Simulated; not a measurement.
# Dielectric response of LiF (110) films, part 2 of 5

How well do thin rocksalt LiF (110) films screen a perpendicular field?

Plane-wave DFT, PBE, built-in PAW (set soft_1); PAW set soft_1 (the session's first sound run).

So far. Step 2 (Relaxation, 10 atoms, units 5): The gap is 6.06 eV, with the valence edge 7.14 eV and the conduction edge 1.08 eV under the upper vacuum level.

## Step 3: The relaxed film, single point, 10 atoms, units 5

The film was relaxed beforehand; a single point on the relaxed positions gives its levels and potential.

File input.yaml:

```yaml
crystal:
  lattice:
    - [2.84964033, 0.0, 0.0]
    - [0.0, 4.03, 0.0]
    - [0.0, 0.0, 23.6992806564]
  atoms:
    - { symbol: Li, position: [0.5, 0.5, 0.3853398692] }
    - { symbol: F, position: [0.5, 0.0, 0.3798196814] }
    - { symbol: Li, position: [0.0, 0.0, 0.4354490465] }
    - { symbol: F, position: [0.0, 0.5, 0.4380127554] }
    - { symbol: Li, position: [0.5, 0.5, 0.5000000002] }
    - { symbol: F, position: [0.5, 0.0, 0.4999999971] }
    - { symbol: Li, position: [0.0, 0.0, 0.5645509555] }
    - { symbol: F, position: [0.0, 0.5, 0.5619872427] }
    - { symbol: Li, position: [0.5, 0.5, 0.614660131] }
    - { symbol: F, position: [0.5, 0.0, 0.6201803208] }
kpoints:
  mp_grid: { grid: [10, 6, 1] }
hamiltonian:
  xc: pbe
  pseudopotentials: { kind: paw, paw: { folder: soft_1 } }
scf:
  occupations: { method: fixed }
  convergence: { dr2_threshold: 1.0e-09 }
efield:
  axis: 3
  dipole_correction: true
  ramp_position: 0.97
  ramp_width: 0.06
output:
  eigenvalues: true
  write_potential: true
  write_density: true
  volumetric_format: npy
```

Started as:

```console
$ dft run input.yaml --threads 4 --pin off --max-ram 8192MiB --backend cpu --events-out ev --progress --plain --runs-dir out
```

Numbers of over 12 decimals in the logs are rounded to 6 here.

The program printed:

```text
[...]
Crystal: 10 atoms, lattice volume = 272.164 Å³
Basis set: ecut = 420 eV, 5335 PW (Γ)
Bands: 35, of which v1, the nominal top of the filled ones, is band 25 counted from 1 (24 counted from 0)
Symmetry: 4 space group operations
k-points: 24 of 60
[...]
SCF iter   1: F=—  HF=-5084.033314 eV  |F-HF|=—  |Δ(HF+E_count)|=         —  Δρ=6.51e-2  dr2=1.21e1  ethr=3.10e-3  p=0.000 e·Å  D=6.34e-15 V/Å  ΔV_dip=-0.00 eV  dr2_dipole=2.25e-10  V_vac-E_F(+/−)=14.91/14.91 eV  ⟨swp⟩=5.5  Hψ=3388  notcnv=0  defer=177
[...]
SCF iter  11: F=-5079.794892 eV  HF=-5079.794892 eV  |F-HF|=1.09e-11  |Δ(HF+E_count)|=   1.86e-9  Δρ=1.70e-7  dr2=4.91e-11  ethr=2.00e-12  p=0.000 e·Å  D=6.30e-8 V/Å  ΔV_dip=-0.00 eV  dr2_dipole=1.55e-15  V_vac-E_F(+/−)=7.14/7.14 eV  ⟨swp⟩=15.2  Hψ=4478  notcnv=0
SCF 1 converged in 11 iterations: F = -5079.794892 eV  dr2 = 4.91e-11
[...]
SCF converged after 11 iterations
Free energy (F): -5079.794892 eV
[...]
Internal energy: -5079.794892 eV  (E = F + TS)
E sigma→0 (E₀):  -5079.794892 eV
Fermi energy:    -4.480113 eV
Dipole field:    D = 0.000000 V/Å  (p = 0.000000 e·Å, saw-weighted, corrected)
Work function:   Φ+ = 7.1435 eV   Φ− = 7.1435 eV
[...]
--- Band table (eV; the first three rows and the last of 24) ---
  k-point 0: bands = [... 21 lower, -5.0738, -5.0737, -4.4810, -4.4801, 1.5770, 1.6226, 2.7832, 3.3347, ... 6 higher]
  k-point 1: bands = [... 21 lower, -5.0964, -5.0660, -4.4908, -4.4880, 1.8197, 1.8523, 3.0398, 3.5823, ... 6 higher]
  k-point 2: bands = [... 21 lower, -5.1499, -5.0731, -4.5130, -4.5001, 2.5000, 2.5152, 3.7991, 4.3006, ... 6 higher]
  k-point 23: bands = [... 21 lower, -5.3048, -5.2823, -5.2721, -4.8327, 4.7540, 5.3090, 6.3191, 7.4480, ... 6 higher]
```

Elapsed: 7.5 s, on 4 threads of Arm Neoverse V1, shared host; peak memory 0.62 GiB; 29 s of CPU time.

This step gave:

```
gap on the k-mesh             : 6.057 eV
dipole along the normal       : 2.65e-8 e·Å
electron affinity, upper face : 1.086 eV
```

Running mean over 1.425 Å of the planar mean; the ramp of the sawtooth is left out. Table of electron's electrostatic potential energy less the highest filled level by z:

```csv
z (Å),electron's electrostatic potential energy less the highest filled level (eV)
3,7.14
4,7.14
5,7.14
6,7.14
7,7.10
8,5.65
9,0.104
10,-0.914
11,0.223
12,0.0189
13,-0.0212
14,-1.05
15,1.19
16,6.69
17,7.13
18,7.14
19,7.14
20,7.14
```

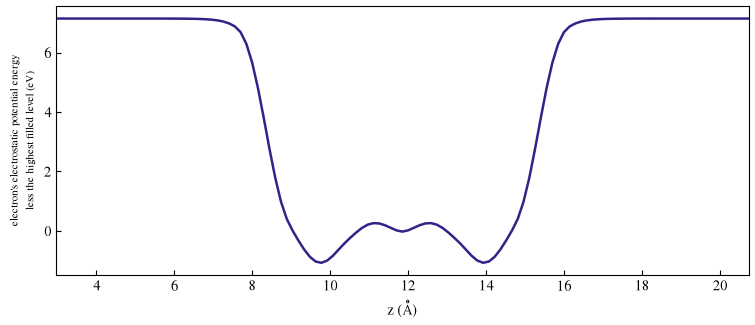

Electron's electrostatic potential energy less the highest filled level, plotted against z.

The gap is 6.06 eV, with the valence edge 7.14 eV and the conduction edge 1.09 eV under the upper vacuum level.

## Step 4: Single point, 10 atoms, units 5, field 0.1 V/Å

A sawtooth potential applies the field, turning back in the middle of the vacuum. With the dipole correction the typed value is the field outside the slab. The induced dipole is small, so the SCF threshold is tight.

Edit input.yaml of step 3 so:

```diff
@@ -23,3 +23,3 @@
   occupations: { method: fixed }
-  convergence: { dr2_threshold: 1.0e-09 }
+  convergence: { dr2_threshold: 1.0e-10 }
 efield:
@@ -27,6 +27,6 @@
   dipole_correction: true
-  ramp_position: 0.97
-  ramp_width: 0.06
+  ramp_position: 0.9514
+  ramp_width: 0.0972
+  amplitude: 0.1
 output:
-  eigenvalues: true
   write_potential: true
```

The program printed:

```text
[...]
Crystal: 10 atoms, lattice volume = 272.164 Å³
Basis set: ecut = 420 eV, 5335 PW (Γ)
Bands: 35, of which v1, the nominal top of the filled ones, is band 25 counted from 1 (24 counted from 0)
Symmetry: 4 space group operations
k-points: 24 of 60
[...]
SCF iter   1: F=—  HF=-5084.035644 eV  |F-HF|=—  |Δ(HF+E_count)|=         —  Δρ=6.51e-2  dr2=1.21e1  ethr=3.10e-3  p=0.054 e·Å  D=3.57e-2 V/Å  ΔV_dip=-0.85 eV  dr2_dipole=8.88e-4  V_vac-E_F(+/−)=15.49/14.26 eV  ⟨swp⟩=5.5  Hψ=3382  notcnv=0  defer=180
[...]
SCF iter  12: F=-5079.796191 eV  HF=-5079.796191 eV  |F-HF|=1.09e-11  |Δ(HF+E_count)|=  2.38e-10  Δρ=9.07e-8  dr2=7.78e-12  ethr=1.00e-12  p=0.026 e·Å  D=1.73e-2 V/Å  ΔV_dip=-0.41 eV  dr2_dipole=2.82e-15  V_vac-E_F(+/−)=7.81/6.14 eV  ⟨swp⟩=16.1  Hψ=4753  notcnv=0
SCF 1 converged in 12 iterations: F = -5079.796191 eV  dr2 = 7.78e-12
[...]
SCF converged after 12 iterations
[...]
Free energy (F): -5079.796191 eV
[...]
Internal energy: -5079.796191 eV  (E = F + TS)
E sigma→0 (E₀):  -5079.796191 eV
Fermi energy:    -4.344733 eV
Dipole field:    D = 0.017274 V/Å  (p = 0.025981 e·Å, saw-weighted, corrected)
Work function:   not extracted (applied field tilts the vacuum); planar V_es + V_field profile in the machine report
[...]
--- Band table (eV; the first three rows and the last of 24) ---
  k-point 0: bands = [... 21 lower, -5.0738, -5.0338, -4.6168, -4.3447, 1.3142, 1.8683, 2.4506, 3.5201, ... 6 higher]
  k-point 1: bands = [... 21 lower, -5.0966, -5.0165, -4.6258, -4.3533, 1.5520, 2.1037, 2.7045, 3.7687, ... 6 higher]
  k-point 2: bands = [... 21 lower, -5.1507, -4.9894, -4.6431, -4.3701, 2.2317, 2.7699, 3.4532, 4.4809, ... 6 higher]
  k-point 23: bands = [... 21 lower, -5.3718, -5.3086, -5.1569, -4.8029, 4.7199, 5.3386, 6.3133, 7.2118, ... 6 higher]
```

Run time: 7.8 s. Hardware: 4 threads; peak memory 0.6 GiB.

This step gave:

- gap on the k-mesh: 5.659 eV
- dipole along the normal: 0.02598 e·Å

The dipole is 0.0260 e·Å, and the gap on the mesh 5.659 eV.

## Step 5: Single point, 10 atoms, units 5, field -0.1 V/Å

Edit input.yaml of step 4 so:

```diff
@@ -29,3 +29,3 @@
   ramp_width: 0.0972
-  amplitude: 0.1
+  amplitude: -0.1
 output:
```

The program printed:

```text
[...]
Crystal: 10 atoms, lattice volume = 272.164 Å³
Basis set: ecut = 420 eV, 5335 PW (Γ)
Bands: 35, of which v1, the nominal top of the filled ones, is band 25 counted from 1 (24 counted from 0)
Symmetry: 4 space group operations
k-points: 24 of 60
[...]
k-point 0: bands = [... 21 lower, -5.0738, -5.0338, -4.6168, -4.3447, 1.3142, 1.8683, 2.4506, 3.5201, ... 6 higher]
  k-point 1: bands = [... 21 lower, -5.0966, -5.0165, -4.6258, -4.3533, 1.5520, 2.1037, 2.7045, 3.7687, ... 6 higher]
  k-point 2: bands = [... 21 lower, -5.1507, -4.9894, -4.6431, -4.3701, 2.2317, 2.7699, 3.4532, 4.4809, ... 6 higher]
  k-point 23: bands = [... 21 lower, -5.3718, -5.3086, -5.1569, -4.8029, 4.7199, 5.3386, 6.3133, 7.2118, ... 6 higher]
[key lines of the parts left out:]
SCF converged after 12 iterations
Free energy (F): -5079.796191 eV
Fermi energy:    -4.344732 eV
Dipole field:    D = -0.017274 V/Å  (p = -0.025981 e·Å, saw-weighted, corrected)
```

Wall time 7.9 s (4 threads); peak memory 0.6 GiB; 30 s of CPU time.

The dipole is -0.0260 e·Å, and the gap on the mesh 5.659 eV.

## Step 6: Response with the atoms held, 10 atoms, units 5

This step: plane-wave DFT, PBE, built-in PAW (set soft_1); response to a field along the normal, atoms held; PAW set soft_1.

The two fields give this film's response with the atoms held: the electronic part.

This step gave:

```yaml
equivalent_conductor_thickness_p_eps_0ae: 4.094 Å
distance_between_the_outer_atoms: 5.696 Å
thickness: 7.124 Å
```

Local field over the applied field, running mean. From the potentials at -0.1 and 0.1 V/Å; running mean over 1.425 Å, taken twice. Table of local field over applied field by z:

```csv
z (Å),local field over applied field
6,0.993
8,0.746
10,0.459
12,0.489
14,0.453
16,0.823
18,0.997
```

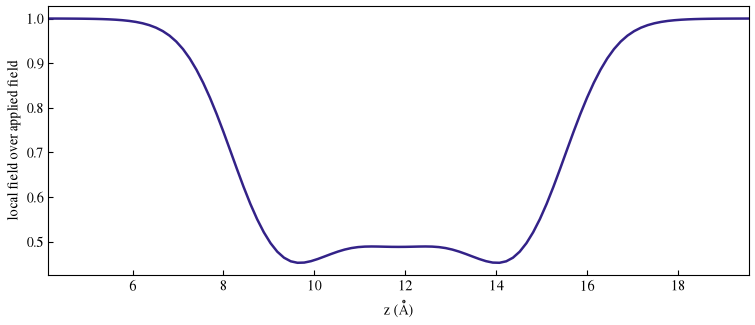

Local field over applied field against z.

The induced electron density oscillates, so the rows of the table below give means over windows of 1 Å about each position, cut where the curve ends. Its maxima inside the range that stand out by 2 % of the span (Å: e/Å³ per V/Å): 8.3: 0.00265, 9.0: 0.00123, 9.9: -3.2e-4, 10.5: 6.3e-5, 11.3: 4.8e-4, 12.0: 3.2e-4, 12.9: 2.1e-4, 13.5: 7.6e-4, 14.1: 6.2e-4, 14.8: -6.5e-4. Its minima: 8.9: 6.5e-4, 9.6: -6.2e-4, 10.2: -7.6e-4, 10.8: -2.1e-4, 11.7: -3.2e-4, 12.4: -4.8e-4, 13.2: -6.3e-5, 13.8: 3.2e-4, 14.7: -0.00123, 15.4: -0.00265.

Electrons, planar mean, per unit field. Induced electron density against z; means over each step:

```csv
z (Å),induced electron density (e/Å³ per V/Å)
5,3.8e-6
6,4.5e-5
7,4.2e-4
8,0.00196
9,8.3e-4
10,-4.8e-4
11,1.0e-4
12,-1.1e-4
13,1.3e-4
14,3.3e-4
15,-0.00156
16,-0.00143
17,-2.2e-4
18,-2.2e-5
19,-1.7e-6
```

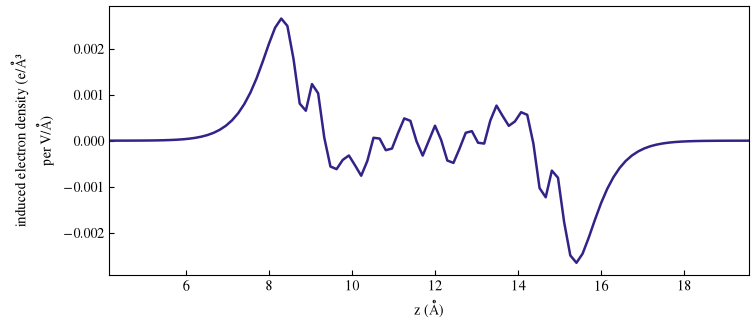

Induced electron density against z.

By hand: between -0.1 and 0.1 V/Å the dipole changes by 0.05196 e·Å, a slope of 0.2598 e·Å²/V. A perfect conductor of thickness t has p = ε₀AEt, so t = 180.95 × 0.2598 / 11.484 = 4.09 Å (e/ε₀ = 180.95 V·Å, A in Å²).

The induced dipole is that of a conductor 4.09 Å thick.

## Step 7: Relaxing in the field, 10 atoms, field 0.05 V/Å

This step: plane-wave DFT, PBE, built-in PAW (set soft_1); PAW set soft_1.

Now the atoms may follow the field. A weak field makes forces of meV/Å to tens of meV/Å, so the force tolerance is set well below the usual one.

Edit input.yaml of step 5 so:

```diff
@@ -27,5 +27,8 @@
   dipole_correction: true
-  ramp_position: 0.9514
-  ramp_width: 0.0972
-  amplitude: -0.1
+  ramp_position: 0.97
+  ramp_width: 0.06
+  amplitude: 0.05
+relax:
+  f_tol: 0.0006
+  max_steps: 70
 output:
```

The program printed:

```text
[...]
Crystal: 10 atoms, lattice volume = 272.164 Å³
Basis set: ecut = 420 eV, 5335 PW (Γ), exchange–correlation on 40×54×320 points (8 copies of the dense FFT grid, shifted against one another)
Bands: 35, of which v1, the nominal top of the filled ones, is band 25 counted from 1 (24 counted from 0)
Symmetry: 4 space group operations
k-points: 24 of 60
[...]
SCF iter   1: F=—  HF=-5084.033796 eV  |F-HF|=—  |Δ(HF+E_count)|=         —  Δρ=6.51e-2  dr2=1.21e1  ethr=3.10e-3  p=0.027 e·Å  D=1.79e-2 V/Å  ΔV_dip=-0.42 eV  dr2_dipole=2.22e-4  V_vac-E_F(+/−)=15.23/14.57 eV  ⟨swp⟩=5.5  Hψ=3382  notcnv=0  defer=180
[...]
SCF iter  12: F=-5079.794820 eV  HF=-5079.794820 eV  |F-HF|=4.73e-11  |Δ(HF+E_count)|=  2.39e-10  Δρ=8.31e-8  dr2=5.76e-12  ethr=1.00e-12  p=0.013 e·Å  D=8.64e-3 V/Å  ΔV_dip=-0.20 eV  dr2_dipole=7.18e-16  V_vac-E_F(+/−)=7.50/6.62 eV  ⟨swp⟩=7.0  Hψ=3755  notcnv=0
SCF 1 converged in 12 iterations: F = -5079.794820 eV  dr2 = 5.76e-12
[...]
relax step   1: F+E_penalty+E_count = -5079.79481983 eV  Δ(F+E_penalty+E_count) = +0.000e0 eV  max|allowed force component| = 2.663e-2 eV/Å  Δτ_max = 0.0000 Å  (12 SCF iters, accepted)
[...]
SCF iter   6: F=-5079.795004 eV  HF=-5079.795004 eV  |F-HF|=4.46e-11  |Δ(HF+E_count)|=   1.13e-9  Δρ=2.46e-7  dr2=6.73e-11  ethr=1.00e-12  p=0.018 e·Å  D=1.22e-2 V/Å  ΔV_dip=-0.29 eV  dr2_dipole=1.10e-16  V_vac-E_F(+/−)=7.48/6.69 eV  ⟨swp⟩=5.3  Hψ=4339  notcnv=0
SCF 2 converged in 6 iterations: F = -5079.795004 eV  dr2 = 6.73e-11
[...]
relax step   2: F+E_penalty+E_count = -5079.79500393 eV  Δ(F+E_penalty+E_count) = -1.841e-4 eV  max|allowed force component| = 1.663e-2 eV/Å  Δτ_max = 0.0023 Å  (6 SCF iters, accepted)
SCF iter   1: F=—  HF=-5079.795084 eV  |F-HF|=—  |Δ(HF+E_count)|=         —  Δρ=6.60e-5  dr2=6.07e-5  ethr=4.35e-7  p=0.018 e·Å  D=1.22e-2 V/Å  ΔV_dip=-0.29 eV  dr2_dipole=2.48e-5  V_vac-E_F(+/−)=7.49/6.69 eV  ⟨swp⟩=3.0  Hψ=1671  notcnv=0  defer=192
[...]
SCF iter   6: F=-5079.795066 eV  HF=-5079.795066 eV  |F-HF|=5.37e-11  |Δ(HF+E_count)|=  6.17e-10  Δρ=2.24e-7  dr2=5.47e-11  ethr=1.00e-12  p=0.023 e·Å  D=1.50e-2 V/Å  ΔV_dip=-0.36 eV  dr2_dipole=3.20e-12  V_vac-E_F(+/−)=7.48/6.75 eV  ⟨swp⟩=5.1  Hψ=4110  notcnv=0
SCF 3 converged in 6 iterations: F = -5079.795066 eV  dr2 = 5.47e-11
relax step   3: F+E_penalty+E_count = -5079.79506552 eV  Δ(F+E_penalty+E_count) = -6.160e-5 eV  max|allowed force component| = 2.563e-3 eV/Å  Δτ_max = 0.0010 Å  (6 SCF iters, accepted)
SCF iter   1: F=—  HF=-5079.795054 eV  |F-HF|=—  |Δ(HF+E_count)|=         —  Δρ=1.36e-5  dr2=1.15e-6  ethr=9.23e-8  p=0.023 e·Å  D=1.50e-2 V/Å  ΔV_dip=-0.36 eV  dr2_dipole=1.73e-7  V_vac-E_F(+/−)=7.48/6.75 eV  ⟨swp⟩=2.4  Hψ=1491  notcnv=0  defer=134
[...]
SCF iter   5: F=-5079.795067 eV  HF=-5079.795067 eV  |F-HF|=9.09e-13  |Δ(HF+E_count)|=  1.18e-11  Δρ=1.66e-7  dr2=2.52e-11  ethr=1.00e-12  p=0.023 e·Å  D=1.52e-2 V/Å  ΔV_dip=-0.36 eV  dr2_dipole=1.58e-14  V_vac-E_F(+/−)=7.48/6.76 eV  ⟨swp⟩=7.1  Hψ=3819  notcnv=0
SCF 4 converged in 5 iterations: F = -5079.795067 eV  dr2 = 2.52e-11
relax step   4: F+E_penalty+E_count = -5079.79506722 eV  Δ(F+E_penalty+E_count) = -1.699e-6 eV  max|allowed force component| = 5.058e-4 eV/Å  Δτ_max = 0.0004 Å  (5 SCF iters, accepted)
NSCF: frozen V_eff on 24 k-points
[...]
SCF converged after 5 iterations
[...]
Free energy (F): -5079.795067 eV
[...]
Internal energy: -5079.795067 eV  (E = F + TS)
E sigma→0 (E₀):  -5079.795067 eV
Fermi energy:    -4.471278 eV
Dipole field:    D = 0.015226 V/Å  (p = 0.022901 e·Å, saw-weighted, corrected)
Work function:   not extracted (applied field tilts the vacuum); planar V_es + V_field profile in the machine report
[...]
--- Forces (eV/Å), atoms counted from 1 ---
  atom   1  Li     0.00000000     0.00000000    -0.00033989
  atom   2  F      0.00000000     0.00000000    -0.00009950
  atom   3  Li     0.00000000     0.00000000     0.00050504
  atom   4  F      0.00000000     0.00000000     0.00018035
  atom   5  Li     0.00000000     0.00000000    -0.00037065
  atom   6  F      0.00000000     0.00000000    -0.00010491
  atom   7  Li     0.00000000     0.00000000     0.00041056
  atom   8  F      0.00000000     0.00000000     0.00010304
  atom   9  Li     0.00000000     0.00000000    -0.00024838
  atom  10  F      0.00000000     0.00000000    -0.00004365
  max |Σ_I F_I| component: 8.00e-6 eV/Å
--- Band table (eV; the first three rows and the last of 24) ---
  k-point 0: bands = [... 21 lower, -5.0733, -5.0731, -4.4890, -4.4713, 1.5307, 1.6684, 2.7277, 3.4009, ... 6 higher]
  k-point 1: bands = [... 21 lower, -5.0957, -5.0654, -4.4978, -4.4801, 1.7696, 1.9021, 2.9834, 3.6489, ... 6 higher]
  k-point 2: bands = [... 21 lower, -5.1492, -5.0717, -4.5168, -4.4954, 2.4476, 2.5687, 3.7392, 4.3683, ... 6 higher]
  k-point 23: bands = [... 21 lower, -5.3087, -5.2823, -5.2671, -4.8325, 4.7540, 5.3101, 6.3185, 7.4079, ... 6 higher]
--- Relaxed structure (4 steps of the walk, 4 accepted, 0 SCFs on fresh bases) ---
  F+E_penalty+E_count = -5079.79506722 eV   max|allowed force component| = 5.058e-4 eV/Å
  atoms:
    - { symbol: Li, position: [0.5, 0.500000, 0.385441] }
    - { symbol: F, position: [0.5, 0.0, 0.379686] }
    - { symbol: Li, position: [0.0, 0.0, 0.435475] }
    - { symbol: F, position: [0.0, 0.500000, 0.437981] }
    - { symbol: Li, position: [0.5, 0.500000, 0.500112] }
    - { symbol: F, position: [0.5, 0.0, 0.499886] }
    - { symbol: Li, position: [0.0, 0.0, 0.564592] }
    - { symbol: F, position: [0.0, 0.500000, 0.561968] }
    - { symbol: Li, position: [0.5, 0.500000, 0.614786] }
    - { symbol: F, position: [0.5, 0.0, 0.620073] }
```

Wall time 16 s (4 threads); peak memory 0.56 GiB.

Hardly anything moved in the relaxation; the energy changed by under 0.2 meV an atom.

This step gave:

```yaml
gap_on_the_k_mesh: 6.002 eV
dipole_along_the_normal: 0.02290 e·Å
```

The relaxation took 4 steps and lowered the energy by 2.5e-4 eV; the largest force on the free atoms ends at 5.1e-4 eV/Å.

The dipole is 0.0229 e·Å, and the gap on the mesh 6.002 eV.

## Step 8: Relaxing in the field, 10 atoms, field -0.05 V/Å

The opposite sign, again from the field-free geometry; the difference of the two cancels what relaxes without a field.

Edit input.yaml of step 7 so:

```diff
@@ -29,3 +29,3 @@
   ramp_width: 0.06
-  amplitude: 0.05
+  amplitude: -0.05
 relax:
```

The program printed:

```text
[...]
Crystal: 10 atoms, lattice volume = 272.164 Å³
Basis set: ecut = 420 eV, 5335 PW (Γ), exchange–correlation on 40×54×320 points (8 copies of the dense FFT grid, shifted against one another)
Bands: 35, of which v1, the nominal top of the filled ones, is band 25 counted from 1 (24 counted from 0)
Symmetry: 4 space group operations
k-points: 24 of 60
[...]
- { symbol: F, position: [0.5, 0.0, 0.379927] }
    - { symbol: Li, position: [0.0, 0.0, 0.435408] }
    - { symbol: F, position: [0.0, 0.500000, 0.438032] }
    - { symbol: Li, position: [0.5, 0.500000, 0.499888] }
    - { symbol: F, position: [0.5, 0.0, 0.500114] }
    - { symbol: Li, position: [0.0, 0.0, 0.564525] }
    - { symbol: F, position: [0.0, 0.500000, 0.562019] }
    - { symbol: Li, position: [0.5, 0.500000, 0.614559] }
    - { symbol: F, position: [0.5, 0.0, 0.620314] }
[key lines of the parts left out:]
SCF converged after 5 iterations
Free energy (F): -5079.795067 eV
Fermi energy:    -4.471277 eV
Dipole field:    D = -0.015226 V/Å  (p = -0.022901 e·Å, saw-weighted, corrected)
```

The job ended after 16 s (4 threads; peak memory 0.56 GiB; 63 s of CPU time).

Hardly anything moved in the relaxation; the energy changed by under 0.2 meV an atom.

The relaxation took 4 steps and lowered the energy by 2.5e-4 eV; the largest force on the free atoms ends at 5.1e-4 eV/Å.

The dipole is -0.0229 e·Å, and the gap on the mesh 6.002 eV.

## Step 9: Response with the atoms relaxed, 10 atoms, units 5

This step: plane-wave DFT, PBE, built-in PAW (set soft_1); response to a field along the normal, atoms relaxed; PAW set soft_1.

The two relaxed runs give the static response.

This step gave:

| Item | Value |
| --- | --- |
| equivalent conductor thickness p/(ε₀AE) | 7.217 Å |
| distance between the outer atoms | 5.697 Å |

Local field over the applied field, running mean. From the potentials at -0.05 and 0.05 V/Å; running mean over 1.425 Å, taken twice. The local field over applied field by z:

```csv
z (Å),local field over applied field
5,0.999
6,0.993
7,0.890
8,0.518
9,0.176
10,0.0208
11,0.124
12,0.119
13,0.101
14,0.0171
15,0.282
16,0.636
17,0.958
18,0.997
19,1.000
```

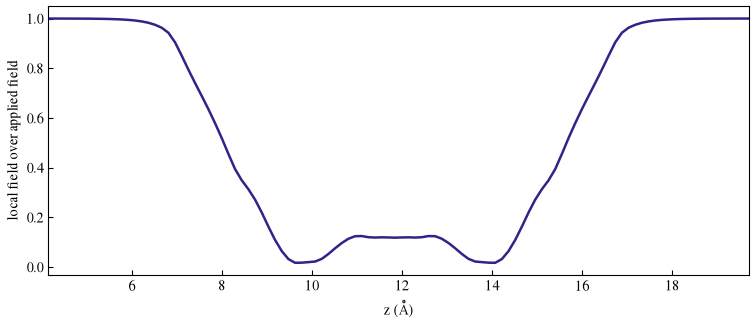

Local field over applied field against z.

The induced dipole is that of a conductor 7.22 Å thick.

(Part 2 of 5 ends here.)

[Logs are printed without paths, hosts, clocks, repeated set-up lines and the standing remarks that a program may print on its own settings, such as how far it seeks lower states.]

[Hosts, paths, dates, database ids (printed as entryN), source tags and the programs' standing remarks are cut or masked in the printed files.]

[Maps of the electrostatic potential energy from the program leave out the sawtooth potential of an applied field or a dipole correction, so their vacuum need not be flat; planar profiles and work functions include it.]
